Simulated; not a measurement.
# W(110) / 4.5 Å vacuum / W(110): how long must the leads be?

How does the current of W(110) / 4.5 Å vacuum / W(110) move with the leads' length?

Program: an electronic-structure code. Level of theory: plane-wave DFT, PBE, PAW files; density and current solved under bias between two reservoirs (Landauer), atoms on ideal sites. Results are calculated unless marked as measured.

## 1. Starting point

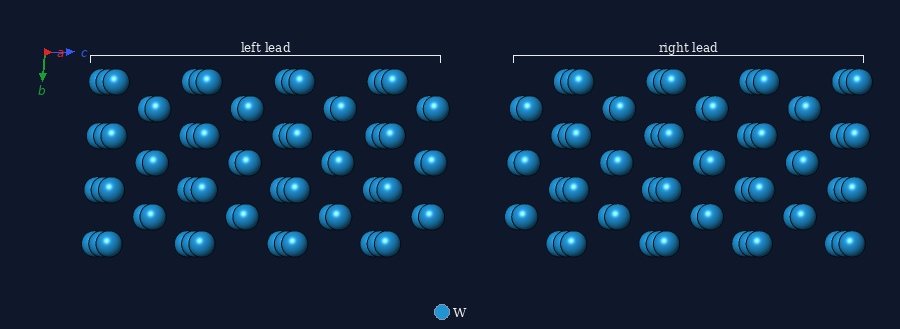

Start, viewed from the side, with the c axis across the page; tungsten blue. 2×3×1 cells are drawn. Some periodic images of atoms are drawn too.

The cell holds 16 atoms: 16 W. Cell: a = 2.741 Å, b = 2.741 Å, c = 49.830 Å, α = 90.0°, β = 90.0°, γ = 109.5°. It derives from W. Regions: left lead, 8 atoms (8 W); right lead, 8 atoms (8 W). Vacuum lies along c.

## 2. Leads of 15.7 Å

The density is solved on a 7×7 mesh with one point along the slab's normal, since vacuum closes the cell; the transmission takes a finer 16×16 mesh, because tunnelling weighs small parts of the zone. The current is taken at 300 K, and the energy step of 0.036 eV resolves that Fermi function; the density is filled with the wider smearing of 0.1 eV, which the coarser mesh needs. The outer part of each lead acts as a reservoir. Here each lead spans 15.7 Å between its outer planes; longer leads screen the junction better and cost more bands and plane waves.

Input file input.yaml:

```yaml
crystal:
  lattice:
    - [1.5824, -2.2378515411, 0.0]
    - [1.5824, 2.2378515411, 0.0]
    - [0.0, 0.0, 49.8299215754]
  atoms:
    - { symbol: W, position: [0.0, 0.0, 0.140477845] }
    - { symbol: W, position: [0.5, 0.5, 0.1853876396] }
    - { symbol: W, position: [0.0, 0.0, 0.2302974341] }
    - { symbol: W, position: [0.5, 0.5, 0.2752072287] }
    - { symbol: W, position: [0.0, 0.0, 0.3201170233] }
    - { symbol: W, position: [0.5, 0.5, 0.3650268178] }
    - { symbol: W, position: [0.0, 0.0, 0.4099366124] }
    - { symbol: W, position: [0.5, 0.5, 0.454846407] }
    - { symbol: W, position: [0.5, 0.5, 0.545153593] }
    - { symbol: W, position: [0.0, 0.0, 0.5900633876] }
    - { symbol: W, position: [0.5, 0.5, 0.6349731822] }
    - { symbol: W, position: [0.0, 0.0, 0.6798829767] }
    - { symbol: W, position: [0.5, 0.5, 0.7247927713] }
    - { symbol: W, position: [0.0, 0.0, 0.7697025659] }
    - { symbol: W, position: [0.5, 0.5, 0.8146123604] }
    - { symbol: W, position: [0.0, 0.0, 0.859522155] }
kpoints:
  mp_grid: { grid: [7, 7, 1] }
hamiltonian:
  xc: pbe
scf:
  occupations: { method: fermi_dirac, width: 0.1 }
  max_iter: 80
output:
  current_voltage:
    leads: [[3, 5], [11, 13]]
    bias: [0.5]
    kmesh: [16, 16]
    de: 0.036
    electrode_ends: [7, 8]
  write_potential: true
  write_density: true
  volumetric_format: npy
```

Started as:

```console
$ dft run input.yaml --threads 4 --pin off --max-ram 15360MiB --backend cpu --events-out ev --progress --plain --runs-dir out
```

Numbers of over 12 decimals in the logs are rounded to 6 here.

The program printed:

```text
Engine: dft, aarch64-unknown-linux-gnu
Pseudopotentials: kind: paw
Pseudopotential: W, paw, valence charge 14, recommended cutoff 420 eV (normal), W.paw
Functional definition: PBE
  parameter kappa = 0.804
  parameter beta = 0.066725
  exchange = pbe_x(kappa = kappa, mu = beta*pi^2/3)
  correlation = pbe_c(beta = beta)
Crystal: 16 atoms, lattice volume = 352.913 Å³
Basis set: ecut = 420 eV, 6997 PW (Γ)
Bands: 135, of which v1, the nominal top of the filled ones, is band 112 counted from 1 (111 counted from 0)
Symmetry: 8 space group operations
Space group: Cmmm (ITA 65), of the structure as read, at distance tolerance 7.1e-5 Å
k-points: 16 of 49
Non-local potential: W, projectors of the file, l = 0: 3, l = 1: 2, l = 2: 2, l = 3: 1
PAW form: soft (Blöchl's): semilocal exchange-correlation on the pseudo side does not see the compensation charge
PAW one-centre angular grid: W, 590 points (default); XC on 64 Gauss nodes
Initial density: superposition of atomic densities (neutral atoms: chi_scale 0, normalization atom), corrected by the library's trained network
Initial wavefunctions: pseudopotential atomic-orbital guess
Functional: x = pbe(κ = 0.804, μ = 0.219515), c = pbe(β = 0.066725)
SCF iter   1: F=—  HF=-166151.530675 eV  |F-HF|=—  |Δ(HF+E_count)|=         —  Δρ=8.38e-3  dr2=1.08e1  ethr=1.77e-3  ⟨swp⟩=8.0  Hψ=9283  notcnv=0
preconditioner: auto → LDOS  [metal: Δε(μ)=0.009 eV  Ē_g=4.941 eV  σ=0.100 eV  W_gap=0.02  n_scr=84 (ndim 8)  ℏωp=19.4 eV  f_vac=0.224  D(μ)=10.10/eV (n_scr^D=36)  β→1.0]
SCF iter   2: F=—  HF=-166151.393682 eV  |F-HF|=—  |Δ(HF+E_count)|=   1.37e-1  Δρ=2.68e-3  dr2=1.64e-1  ethr=1.77e-3  ⟨swp⟩=2.4  Hψ=2689  notcnv=0  defer=4
SCF iter   3: F=—  HF=-166151.381191 eV  |F-HF|=—  |Δ(HF+E_count)|=   1.25e-2  Δρ=6.44e-4  dr2=6.91e-3  ethr=7.33e-5  ⟨swp⟩=2.1  Hψ=3075  notcnv=0  defer=11
SCF iter   4: F=—  HF=-166151.380574 eV  |F-HF|=—  |Δ(HF+E_count)|=   6.17e-4  Δρ=2.04e-4  dr2=4.55e-4  ethr=3.08e-6  ⟨swp⟩=2.8  Hψ=3194  notcnv=0  defer=11
SCF iter   5: F=—  HF=-166151.380499 eV  |F-HF|=—  |Δ(HF+E_count)|=   7.51e-5  Δρ=6.16e-5  dr2=1.62e-5  ethr=2.03e-7  ⟨swp⟩=3.0  Hψ=3753  notcnv=0  defer=11
SCF iter   6: F=—  HF=-166151.380728 eV  |F-HF|=—  |Δ(HF+E_count)|=   2.29e-4  Δρ=1.80e-5  dr2=1.55e-6  ethr=7.22e-9  ⟨swp⟩=2.7  Hψ=3108  notcnv=0  defer=3
SCF iter   7: F=—  HF=-166151.380728 eV  |F-HF|=—  |Δ(HF+E_count)|=   6.59e-7  Δρ=5.70e-6  dr2=2.10e-7  ethr=6.92e-10  ⟨swp⟩=3.4  Hψ=4111  notcnv=0  defer=3
SCF iter   8: F=-166151.380728 eV  HF=-166151.380728 eV  |F-HF|=3.47e-8  |Δ(HF+E_count)|=   7.13e-8  Δρ=2.06e-6  dr2=4.85e-8  ethr=4.46e-11  ⟨swp⟩=13.2  Hψ=6492  notcnv=0
SCF 1 converged in 8 iterations: F = -166151.380728 eV  dr2 = 4.85e-8
  greatest PAW one-centre occupation: 1.000 electrons in one spin orbital (limit 2), on the W atom at site 15 (counted from 0), in its partial waves of l = 0
bias +0 V, iteration  1: dr2 4.97e-2 eV, mean Fermi level 14.9780 eV
bias +0 V, iteration  2: dr2 2.07e-3 eV, mean Fermi level 14.9823 eV
bias +0 V, iteration  3: dr2 5.72e-4 eV, mean Fermi level 14.9822 eV
bias +0 V, iteration  4: dr2 1.48e-5 eV, mean Fermi level 14.9823 eV
bias +0 V, iteration  5: dr2 1.79e-6 eV, mean Fermi level 14.9825 eV
bias +0 V, iteration  6: dr2 1.03e-7 eV, mean Fermi level 14.9826 eV
bias +0 V, iteration  7: dr2 4.28e-9 eV, mean Fermi level 14.9826 eV
bias +0.5 V, iteration  1: dr2 9.14e1 eV, mean Fermi level 14.9726 eV
bias +0.5 V, iteration  2: dr2 1.43e1 eV, mean Fermi level 14.9815 eV
bias +0.5 V, iteration  3: dr2 5.49e-1 eV, mean Fermi level 14.9828 eV
bias +0.5 V, iteration  4: dr2 1.14e-2 eV, mean Fermi level 14.9825 eV
bias +0.5 V, iteration  5: dr2 9.50e-4 eV, mean Fermi level 14.9823 eV
bias +0.5 V, iteration  6: dr2 1.50e-4 eV, mean Fermi level 14.9826 eV
bias +0.5 V, iteration  7: dr2 1.14e-5 eV, mean Fermi level 14.9826 eV
bias +0.5 V, iteration  8: dr2 1.36e-6 eV, mean Fermi level 14.9826 eV
bias +0.5 V, iteration  9: dr2 3.01e-7 eV, mean Fermi level 14.9827 eV
bias +0.5 V, iteration 10: dr2 8.42e-9 eV, mean Fermi level 14.9827 eV
transmission: 247 of 2409 steps passed
transmission: 482 of 2409 steps passed
[...]
transmission: 2409 of 2409 steps passed
WARN: The output density's exchange-correlation potential varies sharply where the density is thin. Do not read a vacuum level from v_tot or v_xc, or from such a field of the output density. On a cell that repeats whose density bears no net charge and no dipole along the vacuum's axis use v_es (v_loc + v_h of the components); under efield.dipole_correction with no amplitude use v_es + v_field, which holds any externa [...]
SCF converged after 8 iterations
Free energy (F): -166151.380728 eV
Harris-Foulkes:  -166151.380728 eV  (|F-HF|=3.47e-8)
Internal energy: -166151.028712 eV  (E = F + TS)
E sigma→0 (E₀):  -166151.204720 eV
Entropy (-TS):   -0.352016 eV (-22.001 meV/atom)
Fermi energy:    14.972499 eV
--- Per-component energies (eV) ---
  E_band       = -3001.736988
  E_kinetic    = 7187.384567
  E_local      = -262652.209322  (includes V_loc(G=0)·N_el)
  E_nonlocal   = 11.686672
  E_hartree    = 129130.468882
  E_xc         = -4263.349948
  E_vxc        = -3810.471727  (∫ρ·V_xc dr)
  E_paw        = -136999.610762  (= ΣΔE_a)
  E_vpaw       = -1999.080965  (= ΣTr[D̂ρ^β])
  E_aug_tail   = -0.000933  (compensation charges beyond the density's cutoff)
  E_ewald      = 101434.602131
  E_smearing   = -0.352016  (= −TS)
  E_closure    = 0.000000  (closes the sum)
  Σ components = -166151.380728   (vs F -166151.380728, Δ=0.00e0)
--- Band table (eV; the first three rows and the last of 16) ---
  k-point 0: bands = [... 108 lower, 13.8598, 13.8600, 14.1400, 14.3333, 14.3341, 14.5735, 14.9190, 15.1154, ... 19 higher]
  k-point 1: bands = [... 108 lower, 13.9985, 14.1687, 14.2338, 14.2443, 14.2786, 14.5593, 14.5625, 14.8432, ... 19 higher]
  k-point 2: bands = [... 108 lower, 13.3820, 13.6514, 13.6514, 13.8796, 15.6791, 16.1111, 16.1113, 16.2578, ... 19 higher]
  k-point 15: bands = [... 108 lower, 15.4728, 15.6405, 15.6813, 15.8306, 16.1409, 16.2328, 16.3362, 16.3609, ... 19 higher]
--- Current–voltage curve ---
  leads      : [3, 5] from 7.00 to 22.66 and [11, 13] from 27.16 to 42.83 Å, reservoirs outside 16.66 and 33.16
  electrodes : end at 22.66 and 27.16 Å
  density    : 286 bands, filled at a thermal energy of 1.000e-1 eV; current at 300 K
  bias (V)   current (A)   every other point   every other energy   edges, levels   drop (V)   electrons moved   misfit (meV)   iterations
        +0      0.0000e0            0.0000e0             0.0000e0        0.0000e0     +0.000            0.00e0         3005.8   7
      +0.5     3.7527e-6           3.5248e-6            3.7596e-6       1.1826e-8     +0.421           3.41e-3         3060.3   10
  At 0 V the conductance is 1.0346e-5 S, 1.4608e14 S/m².
```

Wall time 5.4 min (4 threads of Arm Neoverse V2, shared host); peak memory 3.5 GiB.

The run finished; it serves as a test, and its numbers are not taken as the result.

## 3. Leads of 22.4 Å

System of this step: W(110) / 4.5 Å vacuum / W(110). The cell holds 22 atoms: 22 W. Cell: a = 2.741 Å, b = 2.741 Å, c = 63.257 Å, α = 90.0°, β = 90.0°, γ = 109.5°. It derives from W. Regions: left lead, 11 atoms (11 W); right lead, 11 atoms (11 W). Vacuum lies along c.

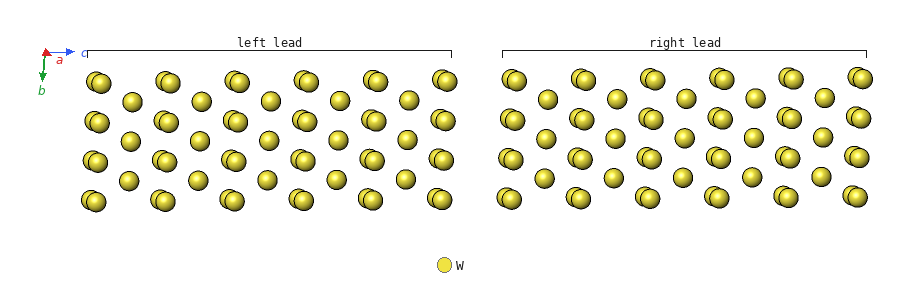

The cell of this step (tungsten yellow). 1×3×1 cells are drawn. Some periodic images of atoms are drawn too.

Input file input.yaml:

```yaml
crystal:
  lattice:
    - [1.5824, -2.2378515411, 0.0]
    - [1.5824, 2.2378515411, 0.0]
    - [0.0, 0.0, 63.257030822]
  atoms:
    - { symbol: W, position: [0.0, 0.0, 0.1106596359] }
    - { symbol: W, position: [0.5, 0.5, 0.1460367555] }
    - { symbol: W, position: [0.0, 0.0, 0.181413875] }
    - { symbol: W, position: [0.5, 0.5, 0.2167909945] }
    - { symbol: W, position: [0.0, 0.0, 0.2521681141] }
    - { symbol: W, position: [0.5, 0.5, 0.2875452336] }
    - { symbol: W, position: [0.0, 0.0, 0.3229223532] }
    - { symbol: W, position: [0.5, 0.5, 0.3582994727] }
    - { symbol: W, position: [0.0, 0.0, 0.3936765922] }
    - { symbol: W, position: [0.5, 0.5, 0.4290537118] }
    - { symbol: W, position: [0.0, 0.0, 0.4644308313] }
    - { symbol: W, position: [0.0, 0.0, 0.5355691687] }
    - { symbol: W, position: [0.5, 0.5, 0.5709462882] }
    - { symbol: W, position: [0.0, 0.0, 0.6063234078] }
    - { symbol: W, position: [0.5, 0.5, 0.6417005273] }
    - { symbol: W, position: [0.0, 0.0, 0.6770776468] }
    - { symbol: W, position: [0.5, 0.5, 0.7124547664] }
    - { symbol: W, position: [0.0, 0.0, 0.7478318859] }
    - { symbol: W, position: [0.5, 0.5, 0.7832090055] }
    - { symbol: W, position: [0.0, 0.0, 0.818586125] }
    - { symbol: W, position: [0.5, 0.5, 0.8539632445] }
    - { symbol: W, position: [0.0, 0.0, 0.8893403641] }
kpoints:
  mp_grid: { grid: [7, 7, 1] }
hamiltonian:
  xc: pbe
scf:
  occupations: { method: fermi_dirac, width: 0.1 }
  max_iter: 80
output:
  current_voltage:
    leads: [[4, 6], [15, 17]]
    bias: [0.5]
    kmesh: [16, 16]
    de: 0.036
    electrode_ends: [10, 11]
  write_potential: true
  write_density: true
  volumetric_format: npy
```

The program printed:

```text
[...]
Crystal: 22 atoms, lattice volume = 448.009 Å³
Basis set: ecut = 420 eV, 8885 PW (Γ)
Bands: 185, of which v1, the nominal top of the filled ones, is band 154 counted from 1 (153 counted from 0)
Symmetry: 8 space group operations
[...]
k-points: 16 of 49
[...]
SCF iter   1: F=—  HF=-228460.407619 eV  |F-HF|=—  |Δ(HF+E_count)|=         —  Δρ=8.66e-3  dr2=2.79e1  ethr=1.77e-3  ⟨swp⟩=7.6  Hψ=12551  notcnv=0
[...]
SCF iter   8: F=-228460.177051 eV  HF=-228460.177051 eV  |F-HF|=1.73e-8  |Δ(HF+E_count)|=   7.27e-8  Δρ=1.45e-6  dr2=2.64e-8  ethr=3.25e-11  ⟨swp⟩=11.8  Hψ=8788  notcnv=0
SCF 1 converged in 8 iterations: F = -228460.177051 eV  dr2 = 2.64e-8
[...]
bias +0 V, iteration  1: dr2 9.79e-3 eV, mean Fermi level 16.6090 eV
bias +0 V, iteration  2: dr2 5.66e-4 eV, mean Fermi level 16.6112 eV
bias +0 V, iteration  3: dr2 1.11e-4 eV, mean Fermi level 16.6112 eV
bias +0 V, iteration  4: dr2 1.96e-6 eV, mean Fermi level 16.6114 eV
bias +0 V, iteration  5: dr2 2.10e-7 eV, mean Fermi level 16.6115 eV
bias +0 V, iteration  6: dr2 2.22e-8 eV, mean Fermi level 16.6116 eV
bias +0.5 V, iteration  1: dr2 2.09e2 eV, mean Fermi level 16.5989 eV
bias +0.5 V, iteration  2: dr2 2.32e1 eV, mean Fermi level 16.6122 eV
bias +0.5 V, iteration  3: dr2 2.17e0 eV, mean Fermi level 16.6127 eV
bias +0.5 V, iteration  4: dr2 1.68e-2 eV, mean Fermi level 16.6127 eV
bias +0.5 V, iteration  5: dr2 8.43e-4 eV, mean Fermi level 16.6130 eV
bias +0.5 V, iteration  6: dr2 3.27e-5 eV, mean Fermi level 16.6131 eV
bias +0.5 V, iteration  7: dr2 2.61e-6 eV, mean Fermi level 16.6132 eV
bias +0.5 V, iteration  8: dr2 5.27e-7 eV, mean Fermi level 16.6132 eV
bias +0.5 V, iteration  9: dr2 8.62e-8 eV, mean Fermi level 16.6132 eV
transmission: 296 of 2920 steps passed
transmission: 584 of 2920 steps passed
[...]
transmission: 2920 of 2920 steps passed
[...]
SCF converged after 8 iterations
Free energy (F): -228460.177051 eV
[...]
Internal energy: -228459.702797 eV  (E = F + TS)
E sigma→0 (E₀):  -228459.939924 eV
Entropy (-TS):   -0.474254 eV (-21.557 meV/atom)
Fermi energy:    16.608172 eV
[...]
--- Band table (eV; the first three rows and the last of 16) ---
  k-point 0: bands = [... 150 lower, 15.6058, 15.6784, 15.6787, 15.9077, 16.1179, 16.1187, 16.2151, 16.5868, ... 27 higher]
  k-point 1: bands = [... 150 lower, 15.7311, 15.8301, 15.8793, 15.8899, 15.9022, 16.1417, 16.1525, 16.3080, ... 27 higher]
  k-point 2: bands = [... 150 lower, 15.0129, 15.2824, 15.2824, 15.5108, 17.3079, 17.7391, 17.7391, 17.8402, ... 27 higher]
  k-point 15: bands = [... 150 lower, 17.2410, 17.3838, 17.4536, 17.4895, 17.5483, 17.6589, 17.9425, 18.0028, ... 27 higher]
--- Current–voltage curve ---
[...]
electrodes : end at 29.38 and 33.88 Å
  density    : 342 bands, filled at a thermal energy of 1.000e-1 eV; current at 300 K
[...]
At 0 V the conductance is 9.9264e-6 S, 1.4016e14 S/m².
```

The job ended after 8 min (4 threads; peak memory 5.1 GiB).

Numbers from this step:

```yaml
free_energy: -228460.1771 eV
energy_at_zero_smearing: -228459.9399 eV
fermi_energy: 16.61 eV
conductance_at_0_v: 1.40e14 S/m²
conductance_at_0_v_per_cell: 0.1281 G₀
current_at_0p5_v: 3.66e-6 A
voltage_drop_at_0p5_v: 0.4360 V
cell_area: 7.082 Å²
i_v_at_the_lowest_positive_bias_per_cell: 0.09450 G₀
```

Cell area 7.082 Å². Current through one cell, I against bias:

```tsv
bias (V)	current through one cell, I (μA)
0.000	0
0.500	3.66
```

Curves for up to five of the biases; the window between the two Fermi levels is ±V/2. Transmission per spin, zone mean against energy, zero at the mean Fermi level; read off at these points:

```tsv
energy (eV)	0 V	0.5 V
-0.540	-	0.0578
-0.468	-	0.0534
-0.360	-	0.0806
-0.288	0.0791	0.0723
-0.216	0.0848	0.0711
-0.108	0.0968	0.0750
-0.036	0.110	0.0820
0.000	0.127	0.0859
0.036	0.142	0.0934
0.108	0.175	0.0980
0.216	0.224	0.140
0.288	0.245	0.186
0.360	-	0.206
0.468	-	0.268
0.540	-	0.290
```

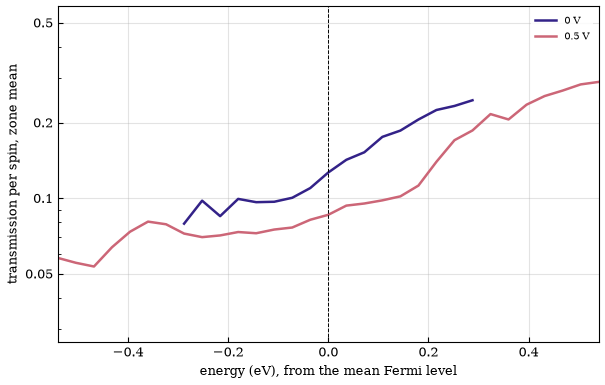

Transmission per spin, zone mean against energy.

Table of open channels of the leads at 0 V, zone mean by energy, zero at the Fermi level:

```tsv
energy (eV)	channels left	channels right
-0.288	0.672	0.672
-0.252	0.672	0.672
-0.216	0.672	0.672
-0.180	0.688	0.688
-0.144	0.703	0.703
-0.108	0.719	0.719
-0.072	0.727	0.727
-0.036	0.820	0.820
0.000	0.859	0.859
0.036	0.891	0.891
0.072	0.891	0.891
0.108	0.961	0.961
0.144	0.992	0.992
0.180	1.02	1.02
0.216	1.07	1.07
0.252	1.10	1.10
0.288	1.13	1.13
```

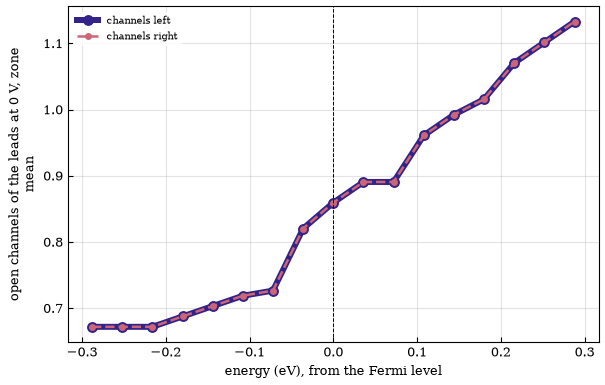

Open channels of the leads at 0 V, zone mean, plotted against energy.

Table of Hartree potential energy less that at 0 V, planar mean, 0.5 V by z:

```tsv
z (Å)	Hartree potential energy less that at 0 V, planar mean, 0.5 V (eV)
0	0.00354
5	0.239
10	0.252
15	0.240
20	0.226
25	0.211
30	0.160
35	-0.177
40	-0.211
45	-0.228
50	-0.245
55	-0.248
60	-0.158
```

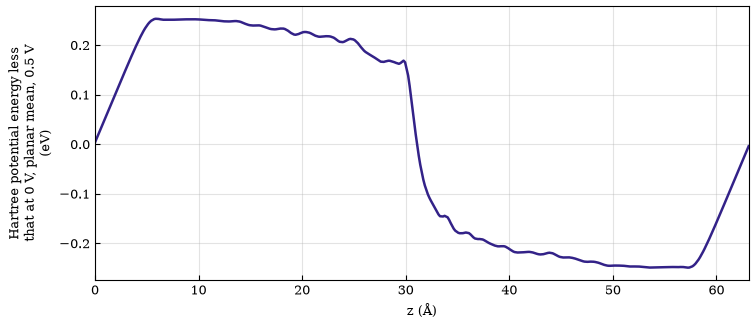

Hartree potential energy less that at 0 V, planar mean, 0.5 V against z.

The biased cycles converged, and the potential of a lead differs from one period to the next by at most 73 meV, more than the few hundredths of an eV wanted.

(Continued in part 2 of 2.)

[Logs are printed without paths, hosts, clocks, repeated set-up lines and the standing remarks that a program may print on its own settings, such as how far it seeks lower states.]

[Hosts, paths, dates, database ids (printed as entryN), source tags and the programs' standing remarks are cut or masked in the printed files.]
